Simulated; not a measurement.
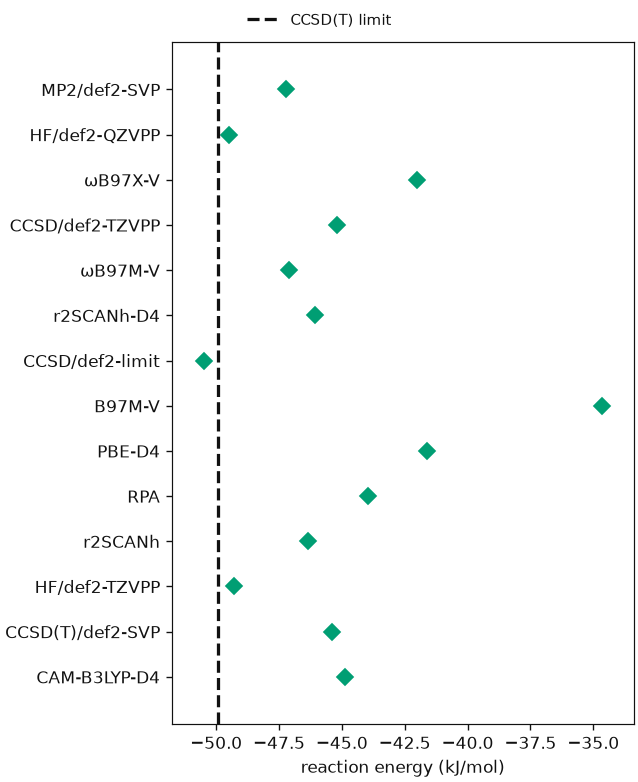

Electronic reaction energy of CH₇AlOSi (CO[SiH2][AlH2]) + SnH₄O ([OH][SnH3]) → AlSnH₅O ([OH][SnH2][AlH2]) + CH₆OSi (CO[SiH3]) (SMILES in brackets) at several levels (functionals in def2-TZVPP unless a basis is named), isolated molecules at PBE0-D4 triple-zeta geometries, minima by their frequencies, no zero-point or thermal terms. The line is frozen-core CCSD(T) at the basis limit (MP2 extrapolated from triple and quadruple zeta, plus CCSD(T) less MP2 in a smaller set). RPA holds a correlation term that converges slowly with the basis, so part of the distance to the limit is basis error. No dispersion term is added to r2SCANh. The distance of MP2/def2-SVP, CCSD/def2-TZVPP and CCSD(T)/def2-SVP to the limit includes basis error. Core potentials past Kr. The limit lies 5.3 kJ/mol from CCSD(T)/def2-TZVPP, so the line itself is uncertain by a part of that.

### What range do the values span, the line included?

From −50.5 kJ/mol (CCSD/def2-limit) to −34.7 kJ/mol (B97M-V).

### What do zero-point energy and temperature add?

Zero-point change 3.8 kJ/mol; at 298.15 K and 1 bar the CCSD(T) limit plus thermal terms gives an enthalpy of reaction of −45.9 and a free energy of −47.1 kJ/mol (harmonic PBE0-D4 modes, ideal gas).

Known limits of this run: outer-core shells are correlated without core-valence functions, which makes the correlated values less sure; spin-orbit coupling is left out, and with Sn it can shift these values; one conformer of each flexible molecule.
